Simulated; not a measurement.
# ReS: magnetic states, part 3 of 3

This session on ReS sets out to relax the cell, then find which magnetic order is lowest, then follow the energy without spin against volume.

DFT PBE, scalar-relativistic, plane waves, PAW. Earlier steps stand in the parts before.

## Step 8: V/V0 = 1.06, start: no spin polarisation

input.yaml

```yaml
crystal:
  lattice:
    - [3.6653969615, 0.0, 0.0]
    - [-1.8326984808, 3.1743268836, 0.0]
    - [0.0, 0.0, 5.4628774726]
  atoms:
    - { symbol: Re, position: [0.0, 0.0, 0.0] }
    - { symbol: Re, position: [0.0, 0.0, 0.5] }
    - { symbol: S, position: [0.3333333333, 0.6666666667, 0.25] }
    - { symbol: S, position: [0.6666666667, 0.3333333333, 0.75] }
basis:
  ecutwfc: 420
kpoints:
  mp_grid: { grid: [12, 12, 8] }
hamiltonian:
  xc: pbe
scf:
  occupations: { method: gaussian, width: 0.1 }
output:
  forces: true
  stress: true
  eigenvalues: true
```

The run is started by

```sh
$ dft run input.yaml --threads 1 --pin off --max-ram 2560MiB --backend cpu --events-out ev --progress --plain --runs-dir out
```

Log (excerpt; [...] marks lines left out):

```text
Warning: RAYON_NUM_THREADS=1 ignored (pool sized by the plan → 1); use --threads N
[...]
Pseudopotentials: kind: paw
Pseudopotential: Re, paw, valence charge 15, recommended cutoff 420 eV (normal), Re.paw
Pseudopotential: S, paw, valence charge 6, recommended cutoff 420 eV (normal), S.paw
Functional definition: PBE
[...]
Crystal: 4 atoms, lattice volume = 63.561 Å³
[...]
  atom   1  Re    -0.00000000    -0.00000000     0.00000000
  atom   2  Re    -0.00000000     0.00000000     0.00000000
  atom   3  S     -0.00000000     0.00000000     0.00000000
  atom   4  S      0.00000000     0.00000000     0.00000000
[...]
--- Stress (GPa, compression-positive) ---
       -9.630911       0.000000       0.000000
        0.000000      -9.630911       0.000000
        0.000000       0.000000     -13.682020
  P = ⅓ Tr σ = -10.9813 GPa (-109.813 kbar)
--- Band table (eV; the first three rows and the last of 95) ---
[... band rows left out ...]
[...]
```

Run time: 6.9 s. Hardware: 1 thread of Arm Neoverse V1, shared host; peak memory 0.39 GiB.

This run gives -5884.5873 eV/atom at zero smearing, pressure -10.98 GPa and no gap on the mesh.

## Step 9: V/V0 = 1.12, start: no spin polarisation

input.yaml: that of step 8 with these lines changed.

```diff
@@ -2,5 +2,5 @@
   lattice:
-    - [3.6653969615, 0.0, 0.0]
-    - [-1.8326984808, 3.1743268836, 0.0]
-    - [0.0, 0.0, 5.4628774726]
+    - [3.7332900656, 0.0, 0.0]
+    - [-1.8666450328, 3.2331240365, 0.0]
+    - [0.0, 0.0, 5.5640647963]
   atoms:
```

The run is started by

```sh
$ dft run input.yaml --threads 1 --pin off --max-ram 2560MiB --backend cpu --events-out ev --progress --plain --runs-dir out
```

Log (excerpt; [...] marks lines left out):

```text
Warning: RAYON_NUM_THREADS=1 ignored (pool sized by the plan → 1); use --threads N
[...]
[... 4 set-up lines as earlier in the session ...]
[...]
Crystal: 4 atoms, lattice volume = 67.159 Å³
[...]
  atom   1  Re     0.00000000    -0.00000000    -0.00000000
  atom   2  Re     0.00000000     0.00000000     0.00000000
  atom   3  S      0.00000000     0.00000000     0.00000000
  atom   4  S     -0.00000000    -0.00000000     0.00000000
[...]
--- Stress (GPa, compression-positive) ---
      -16.307118      -0.000000      -0.000000
       -0.000000     -16.307118      -0.000000
       -0.000000      -0.000000     -23.329196
  P = ⅓ Tr σ = -18.6478 GPa (-186.478 kbar)
--- Band table (eV; the first three rows and the last of 95) ---
[... band rows left out ...]
[...]
```

It took 7.1 s on 1 thread of Arm Neoverse V1, shared host; peak memory 0.39 GiB.

Read-out: -5884.5027 eV/atom at zero smearing, pressure -18.65 GPa and no gap on the mesh.

## Step 10: V/V0 = 1.2, start: no spin polarisation

input.yaml: that of step 9 with these lines changed.

```diff
@@ -2,5 +2,5 @@
   lattice:
-    - [3.7332900656, 0.0, 0.0]
-    - [-1.8666450328, 3.2331240365, 0.0]
-    - [0.0, 0.0, 5.5640647963]
+    - [3.8201417293, 0.0, 0.0]
+    - [-1.9100708647, 3.3083397836, 0.0]
+    - [0.0, 0.0, 5.6935078012]
   atoms:
```

The run is started by

```sh
$ dft run input.yaml --threads 1 --pin off --max-ram 2560MiB --backend cpu --events-out ev --progress --plain --runs-dir out
```

Log (excerpt; [...] marks lines left out):

```text
Warning: RAYON_NUM_THREADS=1 ignored (pool sized by the plan → 1); use --threads N
[...]
[... 4 set-up lines as earlier in the session ...]
[...]
Crystal: 4 atoms, lattice volume = 71.956 Å³
[...]
  atom   1  Re     0.00000000     0.00000000    -0.00000000
  atom   2  Re     0.00000000    -0.00000000     0.00000000
  atom   3  S      0.00000000    -0.00000000     0.00000000
  atom   4  S     -0.00000000     0.00000000    -0.00000000
[...]
--- Stress (GPa, compression-positive) ---
      -22.026491       0.000000      -0.000000
        0.000000     -22.026491      -0.000000
       -0.000000      -0.000000     -31.753716
  P = ⅓ Tr σ = -25.2689 GPa (-252.689 kbar)
--- Band table (eV; the first three rows and the last of 95) ---
[... band rows left out ...]
[...]
```

Run time: 7.4 s. Hardware: 1 thread of Arm Neoverse V1, shared host; peak memory 0.41 GiB.

Result: -5884.3359 eV/atom at zero smearing, pressure -25.27 GPa and no gap on the mesh.

## Step 11: V/V0 = 1.3, start: no spin polarisation

input.yaml: that of step 10 with these lines changed.

```diff
@@ -2,5 +2,5 @@
   lattice:
-    - [3.8201417293, 0.0, 0.0]
-    - [-1.9100708647, 3.3083397836, 0.0]
-    - [0.0, 0.0, 5.6935078012]
+    - [3.9234384557, 0.0, 0.0]
+    - [-1.9617192279, 3.3977973728, 0.0]
+    - [0.0, 0.0, 5.8474603923]
   atoms:
@@ -22 +22,5 @@
   eigenvalues: true
+  write_density: true
+  write_potential: true
+  elf: true
+  volumetric_format: npy
```

The run is started by

```sh
$ dft run input.yaml --threads 1 --pin off --max-ram 2560MiB --backend cpu --events-out ev --progress --plain --runs-dir out
```

Log (excerpt; [...] marks lines left out):

```text
Warning: RAYON_NUM_THREADS=1 ignored (pool sized by the plan → 1); use --threads N
[...]
[... 4 set-up lines as earlier in the session ...]
[...]
Crystal: 4 atoms, lattice volume = 77.953 Å³
[...]
  atom   1  Re    -0.00000000     0.00000000     0.00000000
  atom   2  Re    -0.00000000     0.00000000     0.00000000
  atom   3  S      0.00000000    -0.00000000     0.00000000
  atom   4  S     -0.00000000     0.00000000     0.00000000
[...]
--- Stress (GPa, compression-positive) ---
      -25.813687      -0.000000       0.000000
       -0.000000     -25.813687       0.000000
        0.000000       0.000000     -37.529124
  P = ⅓ Tr σ = -29.7188 GPa (-297.188 kbar)
--- Band table (eV; the first three rows and the last of 95) ---
[... band rows left out ...]
[...]
```

It took 11 s on 1 thread of Arm Neoverse V1, shared host; peak memory 0.42 GiB.

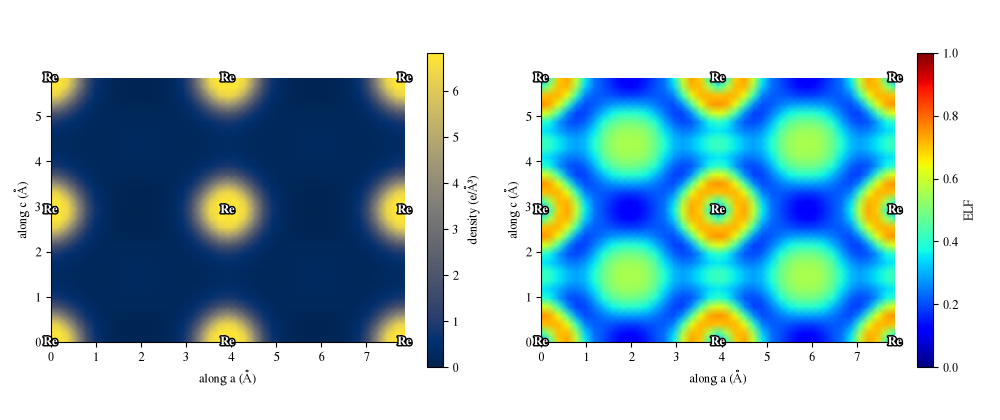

Density (left) and ELF (right) in a lattice plane of the grid's cell (edges 3.92 and 5.85 Å, at 0.000 of the third edge), which holds Re. Only atoms in the plane are labelled. Both are smooth fields of the valence electrons: close to the nuclei they are not physical.

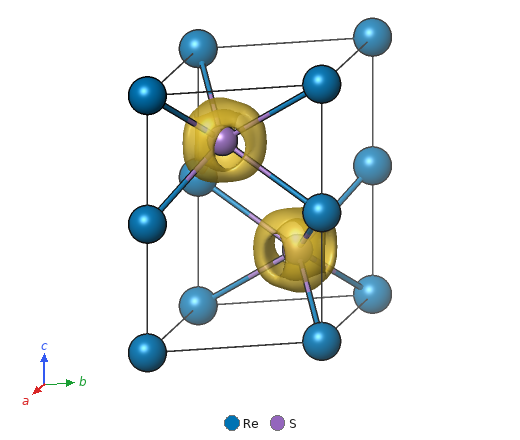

Surface of ELF = 0.81, drawn in one cell.

Outside the cores ELF peaks at 0.87 in the shell around S, 0.8 Å from S.

Result: -5884.0755 eV/atom at zero smearing, pressure -29.72 GPa and no gap on the mesh.

## Step 12: The sweep of the volume side by side

The cell is scaled evenly at fixed fractional positions; V0 is the volume of the base cell. Start: no spin polarisation.

```csv
V/V0,energy above the lowest (meV/atom),pressure (GPa)
1.06,0.00,-11.0
1.12,84.6,-18.6
1.20,251,-25.3
1.30,512,-29.7
```

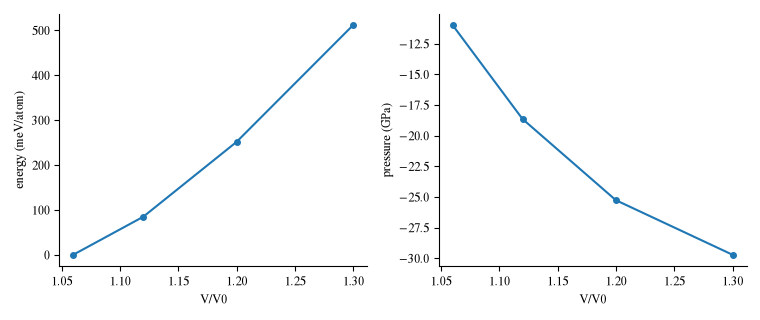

Energy above the lowest point and pressure against volume.

## Step 13: What came out

What follows sums up all 3 parts. Changes of volume or cell count from the first structure of part 1.

```
                                                               quantity                                                                       value
                                                           relaxed cell  a = 3.595 Å, b = 3.595 Å, c = 5.358 Å, α = 90.00°, β = 90.00°, γ = 120.00°
                                                   space group (0.01 Å)                                                          P6_3/mmc (No. 194)
                                                                 volume                                                               14.99 Å³/atom
formation energy (elements from runs with the same settings, not shown)                                                               +0.45 eV/atom
                                                         magnetic state                                   non-magnetic from all starts in the table
                             lowest point, start “no spin polarisation”                                                                 V/V0 = 1.06
```

In words: The cell grew by 16.5 % in volume on relaxing. All starts in the table end without moments: as far as tried, the cell is non-magnetic at this level. For the start “no spin polarisation” the lowest point lies at V/V0 = 1.06, the smallest volume tried; all points are expanded cells, and the minimum lies below them. Spin-orbit coupling is left out for Re.
